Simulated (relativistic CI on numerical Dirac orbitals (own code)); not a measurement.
```
atom Ce  Z=58  charge=3  electrons=55
nucleus A=140  rms_radius_fm=4.8771
hamiltonian dirac-coulomb  breit=on  qed=on  c_scale=1
orbitals kli  potential=per-configuration
slater_scale 1
correlation none
mixing on
configurations
  [Xe] 4f
  [Ar] 3d9 4s2 4p6 4d10 4f2 5s2 5p6
end
absorption M4,5 T=300 lorentz=0.6 gauss=0.4
crystal_field D3h B20=70 B40=-880 B60=-860 B66=690
```

Multiplet model: relativistic Dirac–Coulomb–Breit theory, one configuration a step, Slater integrals scaled by 1, 300 K, Voigt broadening (Lorentzian 0.6 eV, Gaussian 0.4 eV full widths), computed with a radial Dirac CI code.

The M₄,₅ X-ray absorption spectrum that results:

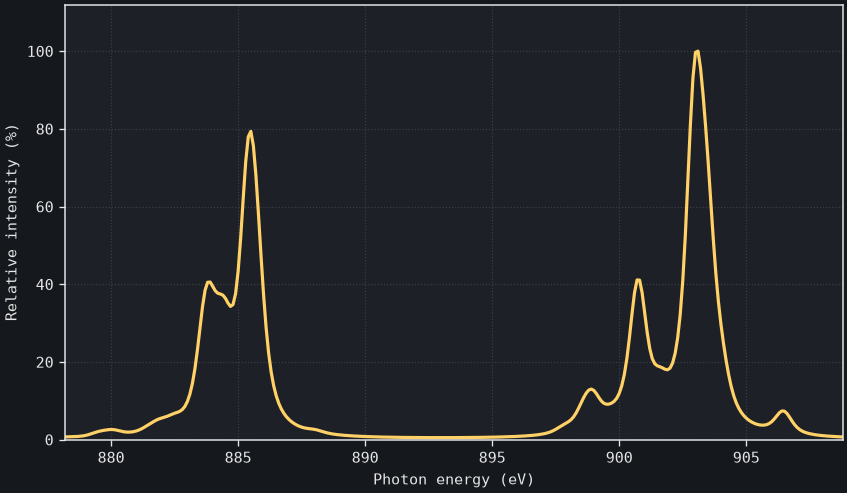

The main maxima lie at 883.9 eV (41), 885.5 eV (79), 898.9 eV (13), 900.7 eV (41), 903.1 eV (100) and 906.4 eV (7), heights in % of the largest; the centroid is at 894.8 eV. The lower edge holds 0.43 of the intensity (branching ratio, edges parted at 893 eV), and the core spin-orbit splitting of the orbitals is 19.3 eV. The ground state has S = 0.50.

Known limits: free-ion energies, so absolute edge positions are off by a few eV from solids.
